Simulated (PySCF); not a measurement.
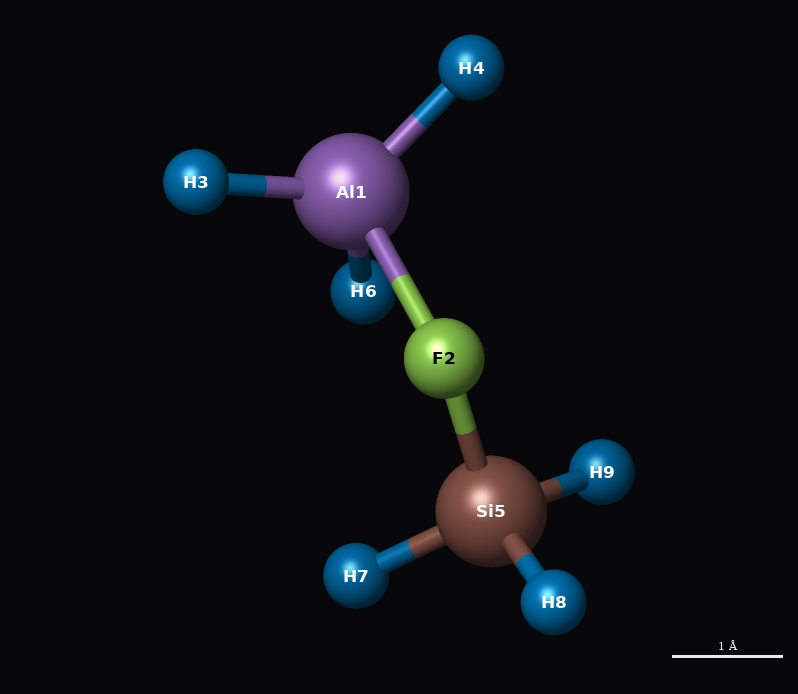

Orthographic view with a scale bar. The computed structure is the end point of a PBE0-D4/def2-TZVP optimisation. No frequency run is at hand to confirm it as a minimum.

Write Cartesian coordinates in Å in the frame of the picture: x to the right, y up, z towards the viewer, origin at the mean of the atomic positions.

```xyz
9
AlFH6Si
Al  -0.68   1.55  -0.14
F    0.17   0.03   0.92
H   -2.09   1.63   0.58
H    0.42   2.68   0.07
Si   0.60  -1.37   0.13
H   -0.57   0.64  -1.46
H   -0.63  -1.95  -0.43
H    1.17  -2.19   1.21
H    1.61  -1.01  -0.88
```

The PBE0-D4/def2-TZVP run behind this (9 atoms in its input) needed 1.9 min (wall time) on 4 threads of Arm Neoverse V1. The host was shared with other jobs, which can slow a run.
